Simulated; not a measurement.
# Dielectric response of MgF2 (110) films, part 4 of 5

How well do thin rutile MgF2 (110) films screen a perpendicular field?

Plane-wave DFT, PBEsol, built-in PAW.

So far. Step 16 (Response with the atoms held, 24 atoms, units 4): The induced dipole is that of a conductor 6.95 Å thick. Step 17 (Relaxing in the field, 24 atoms, units 4, field 0.05 …): The dipole is 0.0618 e·Å, and the gap on the mesh 5.908 eV.

**18. Relaxing in the field, 24 atoms, units 4, field -0.05 V/Å**

The opposite sign, again from the field-free geometry; the difference of the two cancels what relaxes without a field.

Input file input.yaml:

```yaml
crystal:
  lattice:
    - [3.052, 0.0, 0.0]
    - [0.0, 6.54073773, 0.0]
    - [0.0, 0.0, 30.388157253]
  atoms:
    - { symbol: F, position: [0.0, 0.5, 0.2937248838] }
    - { symbol: Mg, position: [0.0, 0.0, 0.3425017244] }
    - { symbol: Mg, position: [0.5, 0.5, 0.330918672] }
    - { symbol: F, position: [0.5, 0.8121729216, 0.3346482692] }
    - { symbol: F, position: [0.5, 0.1878270784, 0.3346482692] }
    - { symbol: F, position: [0.0, 0.5, 0.3779696855] }
    - { symbol: F, position: [0.0, 0.0, 0.405951765] }
    - { symbol: Mg, position: [0.0, 0.5, 0.4426125545] }
    - { symbol: Mg, position: [0.5, 0.0, 0.4493224185] }
    - { symbol: F, position: [0.5, 0.3021598839, 0.4452622014] }
    - { symbol: F, position: [0.5, 0.6978401161, 0.4452622014] }
    - { symbol: F, position: [0.0, 0.0, 0.4909621499] }
    - { symbol: F, position: [0.0, 0.5, 0.5090378489] }
    - { symbol: Mg, position: [0.0, 0.0, 0.5573874444] }
    - { symbol: Mg, position: [0.5, 0.5, 0.5506775804] }
    - { symbol: F, position: [0.5, 0.8021598842, 0.5547377979] }
    - { symbol: F, position: [0.5, 0.1978401158, 0.5547377979] }
    - { symbol: F, position: [0.0, 0.5, 0.5940482349] }
    - { symbol: F, position: [0.0, 0.0, 0.6220303144] }
    - { symbol: Mg, position: [0.0, 0.5, 0.6574982763] }
    - { symbol: Mg, position: [0.5, 0.0, 0.6690813284] }
    - { symbol: F, position: [0.5, 0.3121729216, 0.6653517321] }
    - { symbol: F, position: [0.5, 0.6878270784, 0.6653517321] }
    - { symbol: F, position: [0.0, 0.0, 0.7062751175] }
kpoints:
  mp_grid: { grid: [8, 4, 1] }
hamiltonian:
  xc: pbesol
scf:
  occupations: { method: fixed }
  convergence: { dr2_threshold: 1.0e-10 }
efield:
  axis: 3
  dipole_correction: true
  ramp_position: 0.97
  ramp_width: 0.06
  amplitude: -0.05
relax:
  f_tol: 0.0006
  max_steps: 70
output:
  write_potential: true
  write_density: true
  volumetric_format: npy
```

Started as:

```
$ dft run input.yaml --threads 4 --pin off --max-ram 12288MiB --backend cpu --events-out ev --progress --plain --runs-dir out
```

Numbers of over 12 decimals in the logs are rounded to 6 here.

Output:

```text
[...]
Crystal: 24 atoms, lattice volume = 606.618 Å³
Basis set: ecut = 420 eV, 11755 PW (Γ), exchange–correlation on 48×90×432 points (8 copies of the dense FFT grid, shifted against one another)
Bands: 120, of which v1, the nominal top of the filled ones, is band 96 counted from 1 (95 counted from 0)
Symmetry: 4 space group operations
k-points: 15 of 32
[...]
- { symbol: Mg, position: [0, 0, 0.557335] }
    - { symbol: Mg, position: [0.500000, 0.5, 0.550593] }
[...]
- { symbol: F, position: [0, 0, 0.622061] }
    - { symbol: Mg, position: [-1.2734953257867832e-19, 0.5, 0.657421] }
    - { symbol: Mg, position: [0.500000, 0, 0.669036] }
    - { symbol: F, position: [0.500000, 0.312195, 0.665418] }
    - { symbol: F, position: [0.500000, 0.687805, 0.665418] }
    - { symbol: F, position: [0, 0, 0.706315] }
[key lines of the parts left out:]
SCF converged after 5 iterations
Free energy (F): -28141.934975 eV
Fermi energy:    -3.647423 eV
Dipole field:    D = -0.018421 V/Å  (p = -0.061755 e·Å, saw-weighted, corrected)
```

The job ended after 2.2 min (4 threads of Arm Neoverse V1, shared host; peak memory 1.9 GiB; 8.8 min of CPU time).

No atom moved by 0.005 Å in the relaxation.

The relaxation took 5 steps and lowered the energy by 5.9e-4 eV; the largest force on the free atoms ends at 1.8e-4 eV/Å.

The dipole is -0.0618 e·Å, and the gap on the mesh 5.908 eV.

**19. Response with the atoms relaxed, 24 atoms, units 4**

This step: plane-wave DFT, PBEsol, built-in PAW; response to a field along the normal, atoms relaxed.

Local field over the applied field, running mean. From the potentials at -0.05 and 0.05 V/Å; running mean over 3.27 Å, taken twice. Local field over applied field against z:

```csv
z (Å),local field over applied field
4,0.977
6,0.970
8,0.687
10,0.258
12,0.168
14,0.177
16,0.175
18,0.165
20,0.205
22,0.598
24,0.951
26,0.999
```

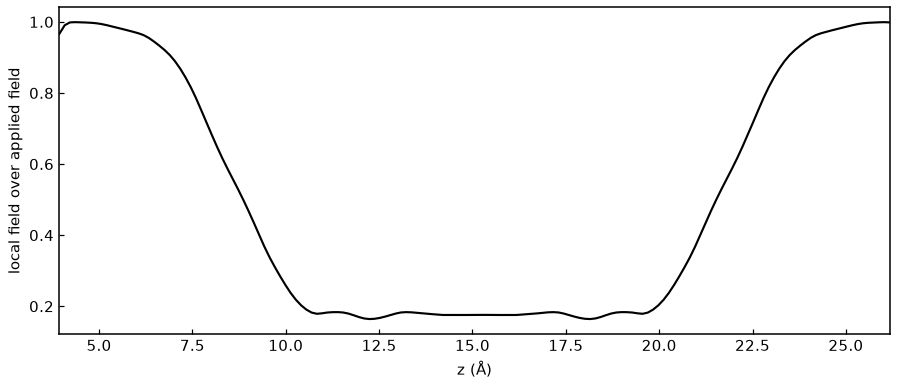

Local field over applied field, plotted against z.

The induced dipole is that of a conductor 11.20 Å thick.

**20. Relaxing the slab, 30 atoms, units 5**

This step: plane-wave DFT, PBEsol, built-in PAW.

System of this step: MgF2 (110), 5 units. The cell holds 30 atoms: 20 F and 10 Mg. Its edges and angles: a = 3.052 Å, b = 6.541 Å, c = 33.659 Å, α = 90.0°, β = 90.0°, γ = 90.0°. It derives from MgF2 (rutile MgF2). Vacuum lies along c.

The next thickness, treated alike, so that differences show the interior and the faces cancel.

Input file input.yaml:

```yaml
crystal:
  lattice:
    - [3.052, 0.0, 0.0]
    - [0.0, 6.54073773, 0.0]
    - [0.0, 0.0, 33.658526116]
  atoms:
    - { symbol: F, position: [0.0, 0.5, 0.2673913875] }
    - { symbol: Mg, position: [0.0, 0.0, 0.3056736738] }
    - { symbol: Mg, position: [0.5, 0.5, 0.3056736738] }
    - { symbol: F, position: [0.5, 0.803, 0.3056736738] }
    - { symbol: F, position: [0.5, 0.197, 0.3056736738] }
    - { symbol: F, position: [0.0, 0.5, 0.34395596] }
    - { symbol: F, position: [0.0, 0.0, 0.3645545506] }
    - { symbol: Mg, position: [0.0, 0.5, 0.4028368369] }
    - { symbol: Mg, position: [0.5, 0.0, 0.4028368369] }
    - { symbol: F, position: [0.5, 0.303, 0.4028368369] }
    - { symbol: F, position: [0.5, 0.697, 0.4028368369] }
    - { symbol: F, position: [0.0, 0.0, 0.4411191232] }
    - { symbol: F, position: [0.0, 0.5, 0.4617177137] }
    - { symbol: Mg, position: [0.0, 0.0, 0.5] }
    - { symbol: Mg, position: [0.5, 0.5, 0.5] }
    - { symbol: F, position: [0.5, 0.803, 0.5] }
    - { symbol: F, position: [0.5, 0.197, 0.5] }
    - { symbol: F, position: [0.0, 0.5, 0.5382822863] }
    - { symbol: F, position: [0.0, 0.0, 0.5588808768] }
    - { symbol: Mg, position: [0.0, 0.5, 0.5971631631] }
    - { symbol: Mg, position: [0.5, 0.0, 0.5971631631] }
    - { symbol: F, position: [0.5, 0.303, 0.5971631631] }
    - { symbol: F, position: [0.5, 0.697, 0.5971631631] }
    - { symbol: F, position: [0.0, 0.0, 0.6354454494] }
    - { symbol: F, position: [0.0, 0.5, 0.65604404] }
    - { symbol: Mg, position: [0.0, 0.0, 0.6943263262] }
    - { symbol: Mg, position: [0.5, 0.5, 0.6943263262] }
    - { symbol: F, position: [0.5, 0.803, 0.6943263262] }
    - { symbol: F, position: [0.5, 0.197, 0.6943263262] }
    - { symbol: F, position: [0.0, 0.5, 0.7326086125] }
kpoints:
  mp_grid: { grid: [8, 4, 1] }
hamiltonian:
  xc: pbesol
scf:
  occupations: { method: fixed }
  convergence: { dr2_threshold: 1.0e-09 }
efield:
  axis: 3
  dipole_correction: true
  ramp_position: 0.97
  ramp_width: 0.06
relax:
  f_tol: 0.003
  max_steps: 100
output:
  eigenvalues: true
  dos: { projected: true, e_range: [-7, 7] }
  write_potential: true
  write_density: true
  volumetric_format: npy
checkpoint:
  write: rel5.run
  compress: false
  write_wavefunctions: false
```

Output:

```text
[...]
Crystal: 30 atoms, lattice volume = 671.903 Å³
Basis set: ecut = 420 eV, 13039 PW (Γ), exchange–correlation on 48×90×450 points (8 copies of the dense FFT grid, shifted against one another)
Bands: 150, of which v1, the nominal top of the filled ones, is band 120 counted from 1 (119 counted from 0)
Symmetry: 4 space group operations
k-points: 15 of 32
[...]
- { symbol: F, position: [-1.1870879109783065e-18, 0.5, 0.657983] }
    - { symbol: Mg, position: [1.3788171810187495e-18, 0, 0.692074] }
    - { symbol: Mg, position: [0.500000, 0.5, 0.700494] }
    - { symbol: F, position: [0.500000, 0.812224, 0.698543] }
    - { symbol: F, position: [0.500000, 0.187776, 0.698543] }
    - { symbol: F, position: [-9.450202409887773e-19, 0.5, 0.734152] }
[key lines of the parts left out:]
SCF converged after 7 iterations
Free energy (F): -35177.792672 eV
Fermi energy:    -2.976247 eV
Dipole field:    D = -0.000000 V/Å  (p = -0.000000 e·Å, saw-weighted, corrected)
Work function:   Φ+ = 8.8664 eV   Φ− = 8.8665 eV
```

It took 7.6 min on 4 threads; peak memory 2.6 GiB.

Relaxation path:

```csv
step,energy less that of the first step (eV),largest force component (eV/Å)
1,0.0000,1.3566
2,-0.2532,1.1565
3,-0.4797,0.2730
4,-0.4952,0.0413
5,-0.4957,0.0122
6,-0.4958,0.0106
7,-0.4958,0.0009
```

The run keeps the 4 symmetry operations that it works with, so distortions that break them were not tested.

The atoms that moved most (Å):

```csv
atom,dx,dy,dz,length
Mg3,0.000,0.000,-0.208,0.208
Mg27,0.000,0.000,0.208,0.208
F28,0.000,0.060,0.142,0.154
F29,0.000,-0.060,0.142,0.154
F5,0.000,-0.060,-0.142,0.154
F4,0.000,0.060,-0.142,0.154
Mg2,0.000,0.000,0.076,0.076
Mg26,0.000,0.000,-0.076,0.076
```

The relaxed structure:

```cif
data_structure
_symmetry_space_group_name_H-M 'P 1'
_symmetry_Int_Tables_number 1
_cell_length_a 3.0520
_cell_length_b 6.5407
_cell_length_c 33.6585
_cell_angle_alpha 90.000
_cell_angle_beta 90.000
_cell_angle_gamma 90.000
_cell_volume 671.90
loop_
_atom_site_label
_atom_site_type_symbol
_atom_site_fract_x
_atom_site_fract_y
_atom_site_fract_z
_atom_site_occupancy
F1 F 0.00000 0.50000 0.26585 1
Mg2 Mg 0.00000 0.00000 0.30793 1
Mg3 Mg 0.50000 0.50000 0.29951 1
F4 F 0.50000 0.81222 0.30146 1
F5 F 0.50000 0.18778 0.30146 1
F6 F 0.00000 0.50000 0.34202 1
F7 F 0.00000 0.00000 0.36516 1
Mg8 Mg 0.00000 0.50000 0.40091 1
Mg9 Mg 0.50000 0.00000 0.40389 1
F10 F 0.50000 0.30203 0.40221 1
F11 F 0.50000 0.69797 0.40221 1
F12 F 0.00000 0.00000 0.44138 1
F13 F 0.00000 0.50000 0.46119 1
Mg14 Mg 0.00000 0.00000 0.50000 1
Mg15 Mg 0.50000 0.50000 0.50000 1
F16 F 0.50000 0.80355 0.50000 1
F17 F 0.50000 0.19645 0.50000 1
F18 F 0.00000 0.50000 0.53881 1
F19 F 0.00000 0.00000 0.55862 1
Mg20 Mg 0.00000 0.50000 0.59909 1
Mg21 Mg 0.50000 0.00000 0.59611 1
F22 F 0.50000 0.30203 0.59779 1
F23 F 0.50000 0.69797 0.59779 1
F24 F 0.00000 0.00000 0.63484 1
F25 F 0.00000 0.50000 0.65798 1
Mg26 Mg 0.00000 0.00000 0.69207 1
Mg27 Mg 0.50000 0.50000 0.70049 1
F28 F 0.50000 0.81222 0.69854 1
F29 F 0.50000 0.18778 0.69854 1
F30 F 0.00000 0.50000 0.73415 1
```

Running mean over 3.27 Å of the planar mean; the ramp of the sawtooth is left out. The electron's electrostatic potential energy less the highest filled level by z:

```csv
z (Å),electron's electrostatic potential energy less the highest filled level (eV)
4,8.87
6,8.86
8,6.81
10,-0.300
12,-0.501
14,-0.905
16,-0.841
18,-0.815
20,-0.878
22,-0.448
24,0.223
26,7.59
28,8.86
30,8.87
```

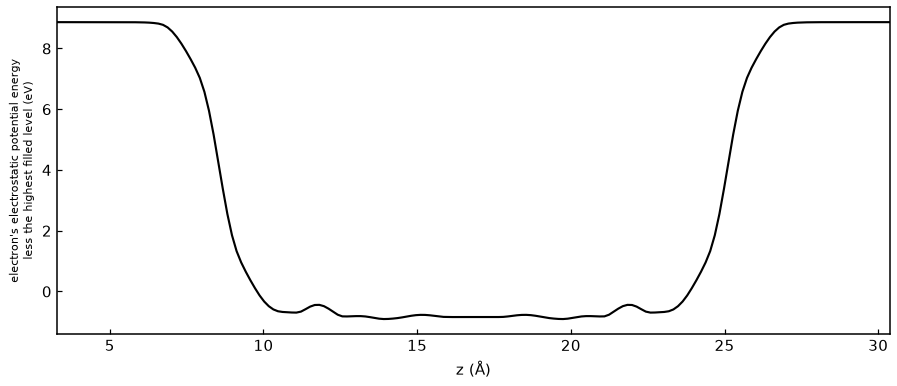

Electron's electrostatic potential energy less the highest filled level, plotted against z.

The relaxation took 7 steps and lowered the energy by 0.50 eV; the largest force on the free atoms ends at 9.4e-4 eV/Å.

The gap is 5.95 eV, with the valence edge 8.87 eV and the conduction edge 2.91 eV under the upper vacuum level.

**21. Atoms held, 30 atoms, units 5, field 0.1 V/Å**

Input file input.yaml:

```yaml
crystal:
  lattice:
    - [3.052, 0.0, 0.0]
    - [0.0, 6.54073773, 0.0]
    - [0.0, 0.0, 33.658526116]
  atoms:
    - { symbol: F, position: [0.0, 0.5, 0.2658477322] }
    - { symbol: Mg, position: [0.0, 0.0, 0.3079259209] }
    - { symbol: Mg, position: [0.5, 0.5, 0.2995059528] }
    - { symbol: F, position: [0.5, 0.8122238041, 0.3014567718] }
    - { symbol: F, position: [0.5, 0.1877761959, 0.3014567718] }
    - { symbol: F, position: [0.0, 0.5, 0.3420168957] }
    - { symbol: F, position: [0.0, 0.0, 0.3651603751] }
    - { symbol: Mg, position: [0.0, 0.5, 0.4009062603] }
    - { symbol: Mg, position: [0.5, 0.0, 0.4038892388] }
    - { symbol: F, position: [0.5, 0.3020306873, 0.4022144596] }
    - { symbol: F, position: [0.5, 0.6979693127, 0.4022144596] }
    - { symbol: F, position: [0.0, 0.0, 0.4413769688] }
    - { symbol: F, position: [0.0, 0.5, 0.4611933252] }
    - { symbol: Mg, position: [0.0, 0.0, 0.5000000001] }
    - { symbol: Mg, position: [0.5, 0.5, 0.4999999997] }
    - { symbol: F, position: [0.5, 0.8035482578, 0.5] }
    - { symbol: F, position: [0.5, 0.1964517422, 0.5] }
    - { symbol: F, position: [0.0, 0.5, 0.5388066742] }
    - { symbol: F, position: [0.0, 0.0, 0.5586230312] }
    - { symbol: Mg, position: [0.0, 0.5, 0.5990937388] }
    - { symbol: Mg, position: [0.5, 0.0, 0.5961107614] }
    - { symbol: F, position: [0.5, 0.3020306876, 0.5977855401] }
    - { symbol: F, position: [0.5, 0.6979693124, 0.5977855401] }
    - { symbol: F, position: [0.0, 0.0, 0.6348396251] }
    - { symbol: F, position: [0.0, 0.5, 0.6579831037] }
    - { symbol: Mg, position: [0.0, 0.0, 0.6920740799] }
    - { symbol: Mg, position: [0.5, 0.5, 0.7004940467] }
    - { symbol: F, position: [0.5, 0.812223805, 0.6985432294] }
    - { symbol: F, position: [0.5, 0.187776195, 0.6985432294] }
    - { symbol: F, position: [0.0, 0.5, 0.7341522677] }
kpoints:
  mp_grid: { grid: [8, 4, 1] }
hamiltonian:
  xc: pbesol
scf:
  occupations: { method: fixed }
  convergence: { dr2_threshold: 1.0e-10 }
efield:
  axis: 3
  dipole_correction: true
  ramp_position: 0.9501
  ramp_width: 0.0997
  amplitude: 0.1
output:
  write_potential: true
  write_density: true
  volumetric_format: npy
```

Output:

```text
[...]
Crystal: 30 atoms, lattice volume = 671.903 Å³
Basis set: ecut = 420 eV, 13039 PW (Γ)
Bands: 150, of which v1, the nominal top of the filled ones, is band 120 counted from 1 (119 counted from 0)
Symmetry: 4 space group operations
k-points: 15 of 32
[...]
k-point 0: bands = [... 116 lower, -3.3881, -3.0204, -2.8910, -2.6268, 2.7678, 3.2971, 3.7769, 4.5098, ... 26 higher]
  k-point 1: bands = [... 116 lower, -3.4353, -3.0194, -2.8800, -2.6734, 3.0834, 3.6325, 4.0390, 4.7149, ... 26 higher]
  k-point 2: bands = [... 116 lower, -3.4852, -3.0184, -2.8660, -2.7232, 3.5766, 4.2694, 4.4716, 4.6846, ... 26 higher]
  k-point 14: bands = [... 116 lower, -3.5031, -3.3822, -2.7445, -2.6086, 6.5541, 7.3380, 7.7398, 8.2000, ... 26 higher]
[key lines of the parts left out:]
SCF converged after 12 iterations
Free energy (F): -35177.798362 eV
Fermi energy:    -2.589829 eV
Dipole field:    D = 0.025570 V/Å  (p = 0.094947 e·Å, saw-weighted, corrected)
```

Elapsed: 83 s, on 4 threads; peak memory 2.8 GiB.

The dipole is 0.0949 e·Å, and the gap on the mesh 5.358 eV.

**22. Atoms held, 30 atoms, units 5, field -0.1 V/Å**

input.yaml: that of step 21 with these lines changed.

```diff
@@ -48,3 +48,3 @@
   ramp_width: 0.0997
-  amplitude: 0.1
+  amplitude: -0.1
 output:
```

Output:

```text
[...]
Crystal: 30 atoms, lattice volume = 671.903 Å³
Basis set: ecut = 420 eV, 13039 PW (Γ)
Bands: 150, of which v1, the nominal top of the filled ones, is band 120 counted from 1 (119 counted from 0)
Symmetry: 4 space group operations
k-points: 15 of 32
[...]
k-point 0: bands = [... 116 lower, -3.3884, -3.0206, -2.8913, -2.6271, 2.7676, 3.2968, 3.7766, 4.5096, ... 26 higher]
  k-point 1: bands = [... 116 lower, -3.4356, -3.0196, -2.8802, -2.6736, 3.0831, 3.6322, 4.0388, 4.7147, ... 26 higher]
  k-point 2: bands = [... 116 lower, -3.4855, -3.0187, -2.8663, -2.7234, 3.5763, 4.2691, 4.4714, 4.6844, ... 26 higher]
  k-point 14: bands = [... 116 lower, -3.5034, -3.3825, -2.7448, -2.6089, 6.5538, 7.3378, 7.7396, 8.1998, ... 26 higher]
[key lines of the parts left out:]
SCF converged after 12 iterations
Free energy (F): -35177.798362 eV
Fermi energy:    -2.590078 eV
Dipole field:    D = -0.025570 V/Å  (p = -0.094947 e·Å, saw-weighted, corrected)
```

It took 82 s on 4 threads; peak memory 2.8 GiB.

The dipole is -0.0949 e·Å, and the gap on the mesh 5.358 eV.

**23. Response with the atoms held, 30 atoms, units 5**

This step: plane-wave DFT, PBEsol, built-in PAW; response to a field along the normal, atoms held.

Local field over the applied field, running mean. From the potentials at -0.1 and 0.1 V/Å; running mean over 3.27 Å, taken twice. The local field over applied field by z:

```csv
z (Å),local field over applied field
5.0,0.995
7.5,0.858
10.0,0.557
12.5,0.492
15.0,0.492
17.5,0.492
20.0,0.493
22.5,0.502
25.0,0.707
27.5,0.968
```

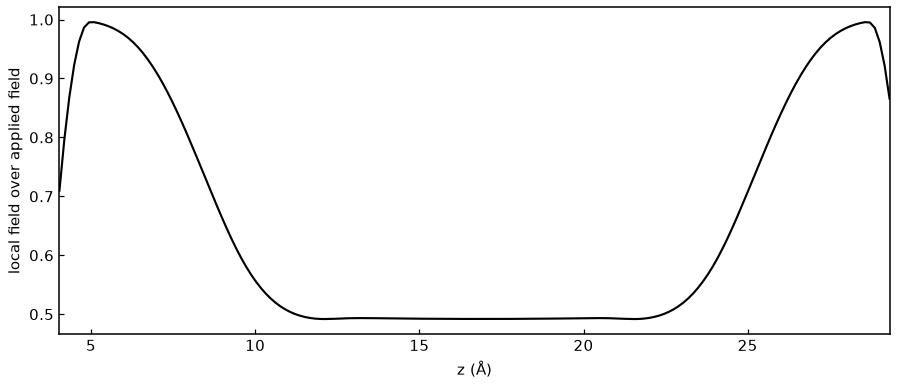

Local field over applied field against z.

The induced dipole is that of a conductor 8.61 Å thick.

**24. Field on, atoms free, 30 atoms, units 5, field 0.05 V/Å**

This step: plane-wave DFT, PBEsol, built-in PAW.

The same pair of relaxations in the field for this thickness.

input.yaml: that of step 22 with these lines changed.

```diff
@@ -46,5 +46,8 @@
   dipole_correction: true
-  ramp_position: 0.9501
-  ramp_width: 0.0997
-  amplitude: -0.1
+  ramp_position: 0.97
+  ramp_width: 0.06
+  amplitude: 0.05
+relax:
+  f_tol: 0.0006
+  max_steps: 70
 output:
```

Output:

```text
[...]
Crystal: 30 atoms, lattice volume = 671.903 Å³
Basis set: ecut = 420 eV, 13039 PW (Γ), exchange–correlation on 48×90×450 points (8 copies of the dense FFT grid, shifted against one another)
Bands: 150, of which v1, the nominal top of the filled ones, is band 120 counted from 1 (119 counted from 0)
Symmetry: 4 space group operations
k-points: 15 of 32
[...]
- { symbol: Mg, position: [0, 0.5, 0.599129] }
    - { symbol: Mg, position: [0.500000, 0, 0.596210] }
[...]
- { symbol: F, position: [0, 0.5, 0.657943] }
    - { symbol: Mg, position: [0, 0, 0.692173] }
    - { symbol: Mg, position: [0.500000, 0.5, 0.700530] }
    - { symbol: F, position: [0.500000, 0.812200, 0.698502] }
    - { symbol: F, position: [0.500000, 0.187800, 0.698502] }
    - { symbol: F, position: [0, 0.5, 0.734113] }
[key lines of the parts left out:]
SCF converged after 5 iterations
Free energy (F): -35177.794601 eV
Fermi energy:    -2.911541 eV
Dipole field:    D = 0.020778 V/Å  (p = 0.077153 e·Å, saw-weighted, corrected)
```

The job ended after 4.2 min (4 threads; peak memory 2.4 GiB; 17 min of CPU time).

The relaxation took 6 steps and lowered the energy by 7.4e-4 eV; the largest force on the free atoms ends at 3.1e-4 eV/Å.

The dipole is 0.0772 e·Å, and the gap on the mesh 5.876 eV.

**25. Field on, atoms free, 30 atoms, units 5, field -0.05 V/Å**

The opposite sign, again from the field-free geometry; the difference of the two cancels what relaxes without a field.

input.yaml: that of step 24 with these lines changed.

```diff
@@ -48,3 +48,3 @@
   ramp_width: 0.06
-  amplitude: 0.05
+  amplitude: -0.05
 relax:
```

Output:

```text
[...]
Crystal: 30 atoms, lattice volume = 671.903 Å³
Basis set: ecut = 420 eV, 13039 PW (Γ), exchange–correlation on 48×90×450 points (8 copies of the dense FFT grid, shifted against one another)
Bands: 150, of which v1, the nominal top of the filled ones, is band 120 counted from 1 (119 counted from 0)
Symmetry: 4 space group operations
k-points: 15 of 32
[...]
- { symbol: Mg, position: [0, 0.5, 0.599062] }
    - { symbol: Mg, position: [0.500000, 0, 0.596013] }
[...]
- { symbol: F, position: [0, 0.5, 0.658024] }
    - { symbol: Mg, position: [0, 0, 0.691976] }
    - { symbol: Mg, position: [0.500000, 0.5, 0.700465] }
    - { symbol: F, position: [0.500000, 0.812258, 0.698590] }
    - { symbol: F, position: [0.500000, 0.187742, 0.698590] }
    - { symbol: F, position: [0, 0.5, 0.734200] }
[key lines of the parts left out:]
SCF converged after 5 iterations
Free energy (F): -35177.794601 eV
Fermi energy:    -2.911451 eV
Dipole field:    D = -0.020790 V/Å  (p = -0.077195 e·Å, saw-weighted, corrected)
```

Elapsed: 3 min, on 4 threads; peak memory 2.4 GiB.

The relaxation took 4 steps and lowered the energy by 7.4e-4 eV; the largest force on the free atoms ends at 5.7e-4 eV/Å.

The dipole is -0.0772 e·Å, and the gap on the mesh 5.876 eV.

[end of part 4 of 5]

[Logs are printed without paths, hosts, clocks, repeated set-up lines and the standing remarks that a program may print on its own settings, such as how far it seeks lower states.]

[Hosts, paths, dates, database ids (printed as entryN), source tags and the programs' standing remarks are cut or masked in the printed files.]

[Maps of the electrostatic potential energy from the program leave out the sawtooth potential of an applied field or a dipole correction, so their vacuum need not be flat; planar profiles and work functions include it.]
